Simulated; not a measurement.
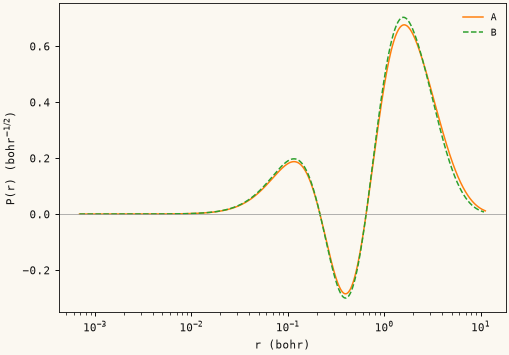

A free Ta atom was computed in two configurations: [Xe] 4f14 5d3 6s2; [Xe] 4f14 5d4 6s1. All numbers are computed, not measured: scalar-relativistic Kohn-Sham, PBE, spin-unpolarised, spherical densities, finite nucleus (the in-house radial solver).

The plot shows P(r) = r R(r) of the 5d orbital in both runs (large components where relativistic).

Assign A and B.

A is [Xe] 4f14 5d4 6s1 (⟨r⟩ = 2.40 bohr, eigenvalue −2.65 eV); B is [Xe] 4f14 5d3 6s2 (⟨r⟩ = 2.26 bohr, eigenvalue −3.59 eV). The orbital is smaller where the other electrons screen the nucleus less.

Timing: two timed runs behind this needed 0.15 s of wall time each, on one thread (processor not recorded).
